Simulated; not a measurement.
# MgSe3: a trial structure relaxed

Where does MgSe3 go from the start given, BiF3 (D0_3) type (Fm-3m, No. 225)?

Computed with an electronic-structure code (DFT PBE, scalar-relativistic, plane waves, PAW, unless a step's input says otherwise).

### Step 1. Starting point

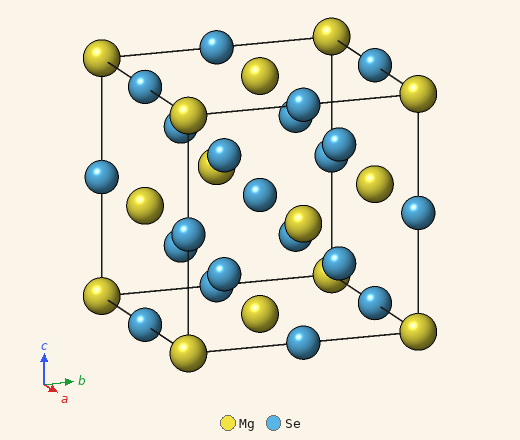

Start, viewed slightly off an axis; magnesium yellow, selenium blue. Atoms on the faces are drawn again on the opposite ones. The cell drawn here is the conventional one.

As a file:

```cif
data_structure
_symmetry_space_group_name_H-M 'Fm-3m'
_symmetry_Int_Tables_number 225
_cell_length_a 7.6254
_cell_length_b 7.6254
_cell_length_c 7.6254
_cell_angle_alpha 90.000
_cell_angle_beta 90.000
_cell_angle_gamma 90.000
_cell_volume 443.39
loop_
_atom_site_label
_atom_site_type_symbol
_atom_site_symmetry_multiplicity
_atom_site_Wyckoff_symbol
_atom_site_fract_x
_atom_site_fract_y
_atom_site_fract_z
_atom_site_occupancy
Mg1 Mg 4 a 0.00000 0.00000 0.00000 1
Se1 Se 4 b 0.50000 0.00000 0.00000 1
Se2 Se 8 c 0.25000 0.75000 0.75000 1
```

### Step 2. Quick check of gap, pressure and forces

Contents of input.yaml:

```yaml
crystal:
  lattice:
    - [0.0, 3.8126931965, 3.8126931965]
    - [3.8126931965, 0.0, 3.8126931965]
    - [3.8126931965, 3.8126931965, 0.0]
  atoms:
    - { symbol: Mg, position: [0.0, 0.0, 0.0] }
    - { symbol: Se, position: [0.5, 0.5, 0.5] }
    - { symbol: Se, position: [0.25, 0.25, 0.25] }
    - { symbol: Se, position: [0.75, 0.75, 0.75] }
basis:
  ecutwfc: 420
kpoints:
  mp_grid: { grid: [4, 4, 4] }
hamiltonian:
  xc: pbe
scf:
  occupations: { method: gaussian, width: 0.1 }
  lower_state_search: "off"
output:
  forces: true
  stress: true
  eigenvalues: true
```

Started as:

```bash
> dft run input.yaml --threads 1 --pin off --max-ram 2560MiB --backend cpu --events-out ev --progress --plain --runs-dir out
```

The program printed, shortened:

```text
Warning: RAYON_NUM_THREADS=1 ignored (pool sized by the plan → 1); use --threads N
[...]
Pseudopotentials: kind: paw
Pseudopotential: Mg, paw, valence charge 10, recommended cutoff 420 eV (normal), Mg.paw
Pseudopotential: Se, paw, valence charge 16, recommended cutoff 420 eV (normal), Se.paw
Functional definition: PBE
[...]
Crystal: 4 atoms, lattice volume = 110.847 Å³
Basis set: ecut = 420 eV, 2109 PW (Γ), exchange–correlation on 80×80×80 points (8 copies of the dense FFT grid, shifted against one another)
Bands: 35, of which v1, the nominal top of the filled ones, is band 29 counted from 1 (28 counted from 0)
Symmetry: 48 space group operations
Space group: Fm-3m (ITA 225), of the structure as read, at distance tolerance 4.8e-5 Å
k-points: 8 of 64
[...]
SCF iter   1: F=—  HF=-18329.707088 eV  |F-HF|=—  |Δ(HF+E_count)|=         —  Δρ=2.11e-3  dr2=1.56e-2  ethr=1.77e-3  ⟨swp⟩=6.2  Hψ=1066  notcnv=0
[...]
SCF iter   8: F=-18329.704765 eV  HF=-18329.704765 eV  |F-HF|=1.94e-8  |Δ(HF+E_count)|=   7.09e-8  Δρ=3.96e-6  dr2=3.65e-8  ethr=1.72e-10  ⟨swp⟩=4.9  Hψ=999  notcnv=0
[...]
SCF converged after 8 iterations
Free energy (F): -18329.704765 eV
[...]
E sigma→0 (E₀):  -18329.686474 eV
Entropy (-TS):   -0.036582 eV (-9.146 meV/atom)
Fermi energy:    5.772061 eV
[...]
--- Forces (eV/Å), atoms counted from 1 ---
  atom   1  Mg     0.00000000    -0.00000000    -0.00000000
  atom   2  Se     0.00000000    -0.00000000    -0.00000000
  atom   3  Se    -0.00000000    -0.00000000     0.00000000
  atom   4  Se     0.00000000    -0.00000000     0.00000000
[...]
--- Stress (GPa, compression-positive) ---
       -9.018560      -0.000000      -0.000000
        0.000000      -9.018560      -0.000000
       -0.000000       0.000000      -9.018560
  P = ⅓ Tr σ = -9.0186 GPa (-90.186 kbar)
--- Band table (eV; the first three rows and the last of 8) ---
[...]
```

It took 1.7 s on 1 thread of Arm Neoverse V2, shared host; peak memory 0.34 GiB.

The probe gives pressure -9.0 GPa, largest force 0.00 eV/Å, gap on this mesh none (metal). With stress or forces this large, a rough relaxation on a coarse mesh goes ahead of the careful one.

### Step 3. Rough relaxation on the coarse mesh

input.yaml: that of step 2 with these lines changed.

```diff
@@ -23 +23,6 @@
   eigenvalues: true
+relax:
+  adjacent_minimum: "off"
+  f_tol: 0.04
+  max_steps: 70
+  cell: { stress_tol: 0.4 }
```

Started as:

```bash
> dft run input.yaml --threads 1 --pin off --max-ram 2560MiB --backend cpu --events-out ev --progress --plain --runs-dir out
```

The program printed:

```text
Warning: RAYON_NUM_THREADS=1 ignored (pool sized by the plan → 1); use --threads N
Engine: dft, aarch64-unknown-linux-gnu
[... 4 set-up lines as earlier in the session ...]
  parameter kappa = 0.804
  parameter beta = 0.06672455060314922
  exchange = pbe_x(kappa = kappa, mu = beta*pi^2/3)
  correlation = pbe_c(beta = beta)
Crystal: 4 atoms, lattice volume = 110.847 Å³
Basis set: ecut = 420 eV, 2109 PW (Γ), exchange–correlation on 80×80×80 points (8 copies of the dense FFT grid, shifted against one another)
Bands: 35, of which v1, the nominal top of the filled ones, is band 29 counted from 1 (28 counted from 0)
[... 2 set-up lines as earlier in the session ...]
k-points: 8 of 64
Non-local potential: Mg, projectors of the file, l = 0: 3, l = 1: 2, l = 2: 1
Non-local potential: Se, projectors of the file, l = 0: 2, l = 1: 2, l = 2: 3, l = 3: 1
PAW form: soft (Blöchl's): semilocal exchange-correlation on the pseudo side does not see the compensation charge
PAW one-centre angular grid: Mg, 110 points (default); XC on 64 Gauss nodes
PAW one-centre angular grid: Se, 590 points (default); XC on 64 Gauss nodes
Initial density: superposition of atomic densities (neutral atoms: chi_scale 0, normalization atom), corrected by the library's trained network
Initial wavefunctions: pseudopotential atomic-orbital guess
Functional: x = pbe(κ = 0.804, μ = 0.2195149727645171), c = pbe(β = 0.06672455060314922)
SCF iter   1: F=—  HF=-18329.707088 eV  |F-HF|=—  |Δ(HF+E_count)|=         —  Δρ=2.11e-3  dr2=1.56e-2  ethr=1.77e-3  ⟨swp⟩=6.2  Hψ=1066  notcnv=0
preconditioner: auto → Kerker (q_TF=auto, 2.449 Å⁻¹)  [metal: Δε(μ)=0.062 eV  Ē_g=8.243 eV  σ=0.100 eV  W_gap=0.34  n_scr=26 (ndim 8)  ℏωp=15.8 eV  f_vac=0.000  D(μ)=7.84/eV (n_scr^D=64)]
SCF iter   2: F=—  HF=-18329.705309 eV  |F-HF|=—  |Δ(HF+E_count)|=   1.78e-3  Δρ=1.15e-3  dr2=4.83e-3  ethr=2.69e-5  ⟨swp⟩=1.5  Hψ=352  notcnv=0
SCF iter   3: F=—  HF=-18329.704929 eV  |F-HF|=—  |Δ(HF+E_count)|=   3.80e-4  Δρ=3.61e-4  dr2=5.43e-4  ethr=8.32e-6  ⟨swp⟩=1.2  Hψ=310  notcnv=0
SCF iter   4: F=—  HF=-18329.704801 eV  |F-HF|=—  |Δ(HF+E_count)|=   1.28e-4  Δρ=1.95e-4  dr2=1.15e-4  ethr=9.37e-7  ⟨swp⟩=2.2  Hψ=494  notcnv=0
SCF iter   5: F=—  HF=-18329.704776 eV  |F-HF|=—  |Δ(HF+E_count)|=   2.49e-5  Δρ=9.44e-5  dr2=3.12e-5  ethr=1.98e-7  ⟨swp⟩=1.1  Hψ=282  notcnv=0
SCF iter   6: F=—  HF=-18329.704765 eV  |F-HF|=—  |Δ(HF+E_count)|=   1.08e-5  Δρ=2.20e-5  dr2=8.72e-7  ethr=5.39e-8  ⟨swp⟩=2.0  Hψ=326  notcnv=0
SCF iter   7: F=—  HF=-18329.704765 eV  |F-HF|=—  |Δ(HF+E_count)|=   3.23e-8  Δρ=9.55e-6  dr2=1.50e-7  ethr=1.50e-9  ⟨swp⟩=2.0  Hψ=514  notcnv=0
SCF iter   8: F=-18329.704765 eV  HF=-18329.704765 eV  |F-HF|=1.94e-8  |Δ(HF+E_count)|=   7.11e-8  Δρ=3.96e-6  dr2=3.65e-8  ethr=1.72e-10  ⟨swp⟩=4.9  Hψ=997  notcnv=0
SCF 1 converged in 8 iterations: F = -18329.704765 eV  dr2 = 3.65e-8
relax step   1: F+E_penalty+E_count = -18329.70476513 eV  Δ(F+E_penalty+E_count) = +0.000e0 eV  max|allowed force component| = 1.156e-18 eV/Å  Δτ_max = 0.0000 Å  P = -9.019 GPa  Ω = 110.847 Å³  (8 SCF iters, dr2 threshold 1.00e-7 eV, accepted)
Crystal: 4 atoms, lattice volume = 95.413 Å³
Basis set: ecut = 420 eV, 1837 PW (Γ), exchange–correlation on 80×80×80 points (8 copies of the dense FFT grid, shifted against one another)
Initial density: handed on by an earlier stage of this run
Initial wavefunctions: those handed on with the density
iter 1 solved again at ethr=2.37e-4 eV; its pass at ethr=3.10e-3 eV (dr2=1.37e-1 eV) is discarded
SCF iter   1: F=—  HF=-18330.519470 eV  |F-HF|=—  |Δ(HF+E_count)|=         —  Δρ=7.01e-3  dr2=1.37e-1  ethr=2.37e-4  ⟨swp⟩=1.0  Hψ=1289  notcnv=0
preconditioner: auto → Resta (q_TF=auto, 2.511 Å⁻¹)  ε∞=4.7  [insulator: Δε(μ)=0.285 eV  Ē_g=8.838 eV  σ=0.100 eV  W_gap=0.93  n_scr=26 (ndim 8)  ℏωp=17.0 eV  f_vac=0.000  D(μ)=1.27/eV (n_scr^D=8)  ε∞_Penn≈4.7]
SCF iter   2: F=—  HF=-18330.491783 eV  |F-HF|=—  |Δ(HF+E_count)|=   2.77e-2  Δρ=3.91e-3  dr2=4.58e-2  ethr=2.37e-4  ⟨swp⟩=2.0  Hψ=314  notcnv=0
SCF iter   3: F=—  HF=-18330.478327 eV  |F-HF|=—  |Δ(HF+E_count)|=   1.35e-2  Δρ=6.35e-4  dr2=6.95e-4  ethr=7.90e-5  ⟨swp⟩=2.0  Hψ=376  notcnv=0
SCF iter   4: F=—  HF=-18330.478068 eV  |F-HF|=—  |Δ(HF+E_count)|=   2.59e-4  Δρ=3.02e-4  dr2=1.33e-4  ethr=1.20e-6  ⟨swp⟩=2.0  Hψ=491  notcnv=0
SCF iter   5: F=—  HF=-18330.478022 eV  |F-HF|=—  |Δ(HF+E_count)|=   4.66e-5  Δρ=9.02e-5  dr2=9.01e-6  ethr=2.30e-7  ⟨swp⟩=2.0  Hψ=501  notcnv=0
SCF iter   6: F=-18330.478019 eV  HF=-18330.478019 eV  |F-HF|=2.49e-7  |Δ(HF+E_count)|=   3.23e-6  Δρ=2.92e-5  dr2=3.70e-7  ethr=6.90e-10  ⟨swp⟩=4.6  Hψ=1447  notcnv=0
SCF 2 converged in 6 iterations: F = -18330.478019 eV  dr2 = 3.70e-7
relax step   2: F+E_penalty+E_count = -18330.47801893 eV  Δ(F+E_penalty+E_count) = -7.733e-1 eV  max|allowed force component| = 1.373e-18 eV/Å  Δτ_max = 0.0000 Å  P = -6.475 GPa  Ω = 95.413 Å³  energy of the carried Pulay correction = +6.080e-4 eV  (6 SCF iters, dr2 threshold 4.00e-7 eV, accepted)
Crystal: 4 atoms, lattice volume = 81.483 Å³
Basis set: ecut = 420 eV, 1639 PW (Γ), exchange–correlation on 80×80×80 points (8 copies of the dense FFT grid, shifted against one another)
iter 1 solved again at ethr=1.89e-4 eV; its pass at ethr=3.10e-3 eV (dr2=1.10e-1 eV) is discarded
SCF iter   1: F=—  HF=-18330.826008 eV  |F-HF|=—  |Δ(HF+E_count)|=         —  Δρ=6.97e-3  dr2=1.10e-1  ethr=1.89e-4  ⟨swp⟩=1.0  Hψ=1289  notcnv=0
preconditioner: auto → none  [insulator: Δε(μ)=0.387 eV  Ē_g=9.650 eV  σ=0.100 eV  W_gap=0.96  n_scr=14 (ndim 8)  ℏωp=18.4 eV  f_vac=0.000  D(μ)=0.97/eV (n_scr^D=0)  ε∞_Penn≈4.6]
SCF iter   2: F=—  HF=-18330.789796 eV  |F-HF|=—  |Δ(HF+E_count)|=   3.62e-2  Δρ=2.60e-3  dr2=1.25e-2  ethr=1.89e-4  ⟨swp⟩=2.0  Hψ=356  notcnv=0
SCF iter   3: F=—  HF=-18330.785847 eV  |F-HF|=—  |Δ(HF+E_count)|=   3.95e-3  Δρ=5.52e-4  dr2=2.18e-4  ethr=2.15e-5  ⟨swp⟩=2.0  Hψ=379  notcnv=0
SCF iter   4: F=—  HF=-18330.785856 eV  |F-HF|=—  |Δ(HF+E_count)|=   9.46e-6  Δρ=8.92e-5  dr2=6.27e-6  ethr=3.76e-7  ⟨swp⟩=2.0  Hψ=505  notcnv=0
SCF iter   5: F=—  HF=-18330.785854 eV  |F-HF|=—  |Δ(HF+E_count)|=   2.34e-6  Δρ=3.20e-5  dr2=8.40e-7  ethr=1.08e-8  ⟨swp⟩=2.0  Hψ=506  notcnv=0
SCF iter   6: F=-18330.785854 eV  HF=-18330.785854 eV  |F-HF|=6.36e-9  |Δ(HF+E_count)|=   2.44e-7  Δρ=5.82e-6  dr2=2.27e-8  ethr=6.90e-10  ⟨swp⟩=5.6  Hψ=1076  notcnv=0
SCF 3 converged in 6 iterations: F = -18330.785854 eV  dr2 = 2.27e-8
relax step   3: F+E_penalty+E_count = -18330.78585409 eV  Δ(F+E_penalty+E_count) = -3.078e-1 eV  max|allowed force component| = 2.024e-18 eV/Å  Δτ_max = 0.0000 Å  P = +0.511 GPa  Ω = 81.483 Å³  energy of the carried Pulay correction = +1.241e-3 eV  (6 SCF iters, dr2 threshold 4.00e-7 eV, accepted)
Crystal: 4 atoms, lattice volume = 82.362 Å³
iter 1 solved again at ethr=9.68e-7 eV; its pass at ethr=3.10e-3 eV (dr2=5.61e-4 eV) is discarded
SCF iter   1: F=—  HF=-18330.786989 eV  |F-HF|=—  |Δ(HF+E_count)|=         —  Δρ=4.87e-4  dr2=5.55e-4  ethr=9.68e-7  ⟨swp⟩=2.0  Hψ=1197  notcnv=0
preconditioner: auto → Resta (q_TF=auto, 2.573 Å⁻¹)  ε∞=4.6  [insulator: Δε(μ)=0.302 eV  Ē_g=9.670 eV  σ=0.100 eV  W_gap=0.95  n_scr=26 (ndim 8)  ℏωp=18.3 eV  f_vac=0.000  D(μ)=1.03/eV (n_scr^D=0)  ε∞_Penn≈4.6]
SCF iter   2: F=—  HF=-18330.786854 eV  |F-HF|=—  |Δ(HF+E_count)|=   1.34e-4  Δρ=2.89e-4  dr2=2.05e-4  ethr=9.57e-7  ⟨swp⟩=1.2  Hψ=284  notcnv=0
SCF iter   3: F=—  HF=-18330.786784 eV  |F-HF|=—  |Δ(HF+E_count)|=   7.03e-5  Δρ=5.10e-5  dr2=3.15e-6  ethr=3.53e-7  ⟨swp⟩=2.0  Hψ=335  notcnv=0
SCF iter   4: F=—  HF=-18330.786783 eV  |F-HF|=—  |Δ(HF+E_count)|=   8.73e-7  Δρ=2.04e-5  dr2=4.13e-7  ethr=5.42e-9  ⟨swp⟩=2.0  Hψ=501  notcnv=0
iter 5 did not close the SCF: its close was put off for the readings that it lacked (scf_convergence_deferred on its scf_iter line)
SCF iter   5: F=-18330.786783 eV  HF=-18330.786783 eV  |F-HF|=2.04e-8  |Δ(HF+E_count)|=   9.69e-8  Δρ=5.01e-6  dr2=1.94e-8  ethr=7.13e-10  ⟨swp⟩=2.0  Hψ=504  notcnv=0
SCF iter   6: F=-18330.786783 eV  HF=-18330.786783 eV  |F-HF|=4.37e-11  |Δ(HF+E_count)|=   9.29e-9  Δρ=1.59e-6  dr2=1.07e-9  ethr=3.34e-11  ⟨swp⟩=1.1  Hψ=829  notcnv=0
SCF 4 converged in 6 iterations: F = -18330.786783 eV  dr2 = 1.07e-9
relax step   4: F+E_penalty+E_count = -18330.78678278 eV  Δ(F+E_penalty+E_count) = -9.287e-4 eV  max|allowed force component| = 3.325e-18 eV/Å  Δτ_max = 0.0000 Å  P = -0.150 GPa  Ω = 82.362 Å³  energy of the carried Pulay correction = +1.198e-3 eV  (6 SCF iters, dr2 threshold 4.00e-7 eV, accepted)
Basis set: ecut = 420 eV, 1639 PW (Γ), exchange–correlation on 72×72×72 points (8 copies of the dense FFT grid, shifted against one another)
Initial wavefunctions: pseudopotential atomic-orbital guess (no wavefunctions were taken with the density)
iter 1 solved again at ethr=6.05e-8 eV; its pass at ethr=3.10e-3 eV (dr2=3.51e-5 eV) is discarded
SCF iter   1: F=—  HF=-18330.785584 eV  |F-HF|=—  |Δ(HF+E_count)|=         —  Δρ=9.61e-5  dr2=8.37e-7  ethr=6.05e-8  ⟨swp⟩=3.0  Hψ=1703  notcnv=0
preconditioner: auto → Resta (q_TF=auto, 2.573 Å⁻¹)  ε∞=4.6  [insulator: Δε(μ)=0.308 eV  Ē_g=9.665 eV  σ=0.100 eV  W_gap=0.95  n_scr=26 (ndim 8)  ℏωp=18.3 eV  f_vac=0.000  D(μ)=1.02/eV (n_scr^D=0)  ε∞_Penn≈4.6]
SCF iter   2: F=—  HF=-18330.785579 eV  |F-HF|=—  |Δ(HF+E_count)|=   4.78e-6  Δρ=5.40e-5  dr2=4.69e-7  ethr=1.44e-9  ⟨swp⟩=2.2  Hψ=519  notcnv=0
SCF iter   3: F=—  HF=-18330.785581 eV  |F-HF|=—  |Δ(HF+E_count)|=   1.51e-6  Δρ=1.95e-5  dr2=7.24e-8  ethr=8.08e-10  ⟨swp⟩=2.0  Hψ=359  notcnv=0
iter 4 did not close the SCF: its close was put off for the readings that it lacked (scf_convergence_deferred on its scf_iter line)
SCF iter   4: F=-18330.785581 eV  HF=-18330.785581 eV  |F-HF|=1.08e-9  |Δ(HF+E_count)|=   1.77e-7  Δρ=2.00e-6  dr2=1.88e-9  ethr=1.25e-10  ⟨swp⟩=2.0  Hψ=514  notcnv=0
iter 5 did not close the SCF: its close was put off for the readings that it lacked (scf_convergence_deferred on its scf_iter line)
SCF iter   5: F=-18330.785581 eV  HF=-18330.785581 eV  |F-HF|=8.37e-11  |Δ(HF+E_count)|=  8.84e-10  Δρ=3.29e-7  dr2=1.19e-10  ethr=3.25e-12  ⟨swp⟩=2.6  Hψ=519  notcnv=0
SCF iter   6: F=-18330.785581 eV  HF=-18330.785581 eV  |F-HF|=3.64e-12  |Δ(HF+E_count)|=  4.73e-11  Δρ=8.75e-8  dr2=1.03e-11  ethr=1.00e-12  ⟨swp⟩=3.0  Hψ=852  notcnv=0
SCF 5 converged in 6 iterations: F = -18330.785581 eV  dr2 = 1.03e-11
relax step   5: F+E_penalty+E_count = -18330.78558106 eV  Δ(F+E_penalty+E_count) = +1.202e-3 eV  max|allowed force component| = 3.795e-18 eV/Å  Δτ_max = 0.0000 Å  P = -0.151 GPa  Ω = 82.362 Å³  stress off target by 1.51e-1 GPa  SCF on the basis re-selected at this cell (its energy is not comparable with the rows above)  (6 SCF iters)
basis re-selected at this cell: Δ(F+E_penalty+E_count) = +1.202e-3 eV, ΔP = -0.001 GPa vs the last step (what re-selecting the basis moved, of the pressure what is left beyond the Pulay correction that the steps carried, after the strain that the cell walked since its last selection, with what the two solves' SCF thresholds leave and, on support functions, any second-order correction that the steps lacked; it is no measure of the basis error at this ecutwfc). The dense FFT grid was sized anew with the basis: this SCF ran on 36×36×36 points, the steps before it on 40×40×40, so part of this shift can come from that change (see relax.cell in the input reference). This SCF's stress stands 1.51e-1 GPa from its target on what of the cell is left free (relax.cell.stress_tol is 4.00e-1 GPa) and its largest allowed force component is 3.79e-18 eV/Å (relax.f_tol is 4.00e-2 eV/Å): within both
SCF converged after 6 iterations
Free energy (F): -18330.785581 eV
Harris-Foulkes:  -18330.785581 eV  (|F-HF|=3.64e-12)
Internal energy: -18330.780501 eV  (E = F + TS)
E sigma→0 (E₀):  -18330.783041 eV
Entropy (-TS):   -0.005080 eV (-1.270 meV/atom)
Fermi energy:    9.851333 eV
--- Per-component energies (eV) ---
  E_band       = -1405.771408
  E_kinetic    = 427.846222
  E_local      = -7994.371937  (includes V_loc(G=0)·N_el)
  E_nonlocal   = -1688.286921
  E_hartree    = 3778.337115
  E_xc         = -340.226095
  E_vxc        = -330.223267  (∫ρ·V_xc dr)
  E_paw        = -6029.195767  (= ΣΔE_a)
  E_vpaw       = 622.592060  (= ΣTr[D̂ρ^β])
  E_aug_tail   = -0.001760  (compensation charges beyond the density's cutoff)
  E_ewald      = -6484.881358
  E_smearing   = -0.005080  (= −TS)
  E_closure    = -0.000000  (closes the sum)
  Σ components = -18330.785581   (vs F -18330.785581, Δ=0.00e0)
--- Forces (eV/Å), atoms counted from 1 ---
  atom   1  Mg     0.00000000    -0.00000000     0.00000000
  atom   2  Se     0.00000000     0.00000000     0.00000000
  atom   3  Se    -0.00000000    -0.00000000    -0.00000000
  atom   4  Se     0.00000000     0.00000000     0.00000000
  max |Σ_I F_I| component: 7.23e-19 eV/Å
--- Stress (GPa, compression-positive) ---
       -0.151482      -0.000000      -0.000000
       -0.000000      -0.151482      -0.000000
       -0.000000      -0.000000      -0.151482
  P = ⅓ Tr σ = -0.1515 GPa (-1.515 kbar)
--- Band table (eV; the first three rows and the last of 8) ---
  k-point 0: bands = ["-66.6461", "-38.9301", "-38.9301", "-38.9286", "-38.9286", "-38.9286", "-37.9778", "-37.9778", "-37.9771", "-37.9771", "-37.9771", "-37.9761", "-37.9761", "-37.9761", "-37.9746", "-37.9746", "-33.3992", "-33.3992", "-33.3992", "-5.5051", "-1.9019", "-1.2251", "6.2762", "6.2762", "6.2762", "6.2867", "6.2867", "6.2867", "9.2725", "9.2725", "9.2725", "11.4524", "14.0316", "14.0316", "16.8412"]
  k-point 1: bands = ["-66.6461", "-38.9301", "-38.9301", "-38.9286", "-38.9286", "-38.9286", "-37.9774", "-37.9774", "-37.9769", "-37.9769", "-37.9769", "-37.9762", "-37.9762", "-37.9762", "-37.9751", "-37.9751", "-33.3993", "-33.3992", "-33.3992", "-5.1038", "-2.3094", "-1.6727", "5.2596", "5.4738", "5.4738", "6.9359", "6.9359", "7.8747", "9.3828", "9.4769", "9.4769", "13.2441", "15.1648", "15.1648", "15.4416"]
  k-point 2: bands = ["-66.6461", "-38.9301", "-38.9301", "-38.9286", "-38.9286", "-38.9286", "-37.9766", "-37.9766", "-37.9766", "-37.9766", "-37.9766", "-37.9766", "-37.9762", "-37.9762", "-37.9762", "-37.9762", "-33.3993", "-33.3992", "-33.3992", "-4.3724", "-3.2079", "-1.9514", "5.1932", "5.2056", "5.2056", "6.8262", "6.8262", "8.2010", "10.1703", "10.3075", "10.3075", "13.4009", "14.6195", "14.6195", "17.5330"]
  k-point 7: bands = ["-66.6461", "-38.9301", "-38.9301", "-38.9286", "-38.9286", "-38.9286", "-37.9771", "-37.9771", "-37.9769", "-37.9768", "-37.9765", "-37.9765", "-37.9763", "-37.9763", "-37.9753", "-37.9753", "-33.3993", "-33.3993", "-33.3992", "-3.6318", "-3.0642", "-3.0642", "3.4205", "5.5869", "5.5869", "6.3940", "8.8446", "9.6320", "9.6655", "10.3164", "10.3164", "13.6548", "15.2802", "15.9049", "15.9049"]
--- Relaxed structure (4 steps of the walk, 4 accepted, 1 SCFs on fresh bases) ---
  F+E_penalty+E_count = -18330.78558106 eV   max|allowed force component| = 3.795e-18 eV/Å   (the final SCF, on the basis selected at the relaxed cell)
  cell:  # Å, volume = 82.3617 Å³
    - [-1.477657889539721e-33, 3.4532799598033272, 3.4532799598033272]
    - [3.4532799598033272, -5.477524935362758e-34, 3.4532799598033272]
    - [3.4532799598033272, 3.4532799598033272, -1.5923037602798717e-33]
  atoms:
    - { symbol: Mg, position: [3.2738659286828523e-34, -3.00506775868613e-34, -1.0034654654612831e-34] }
    - { symbol: Se, position: [0.5, 0.5, 0.5] }
    - { symbol: Se, position: [0.25, 0.25, 0.25] }
    - { symbol: Se, position: [0.7500000000000001, 0.7500000000000001, 0.7500000000000001] }
```

It took 9.2 s on 1 thread of Arm Neoverse V2, shared host; peak memory 0.36 GiB.

Relaxation path:

```
step  energy from step 1 (eV/cell)  largest force component (eV/Å)  pressure (GPa)  volume (Å³)
   1                        0.0000                          0.0000           -9.02       110.85
   2                       -0.7733                          0.0000           -6.48        95.41
   3                       -1.0811                          0.0000            0.51        81.48
   4                       -1.0820                          0.0000           -0.15        82.36
   5                       -1.0808                          0.0000           -0.15        82.36
```

Step 1 is the start. Step 5 repeats the geometry before it on a plane-wave basis chosen anew for that cell, so its energy need not be comparable with the rows above.

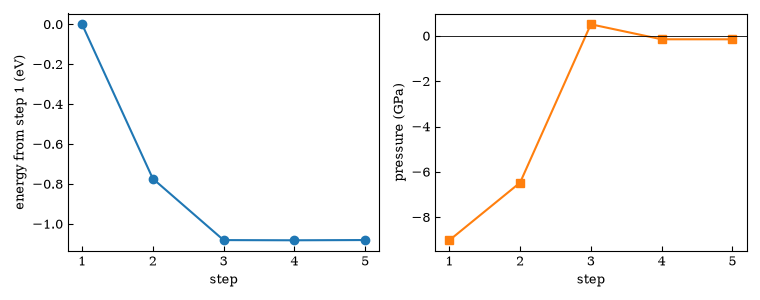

Energy and pressure along the relaxation.

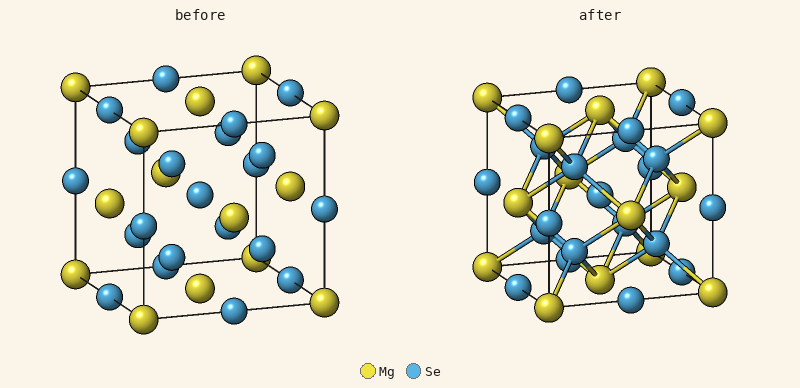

The structure before (left) and after (right) the relaxation, drawn at the same scale.

Lengths and angles in the start's conventional setting:

|  | before | after | change |
| --- | --- | --- | --- |
| a (Å) | 7.625 | 6.907 | -9.4 % |
| b (Å) | 7.625 | 6.907 | -9.4 % |
| c (Å) | 7.625 | 6.907 | -9.4 % |
| volume (Å³/atom) | 27.71 | 20.59 | -25.7 % |
| shortest distance (Å) | 3.302 | 2.991 | -9.4 % |
| space group (0.01 Å) | Fm-3m | Fm-3m | same |

The run keeps the 48 symmetry operations of the start, so it could not have lowered the symmetry.

(Continued in part 2 of 2.)
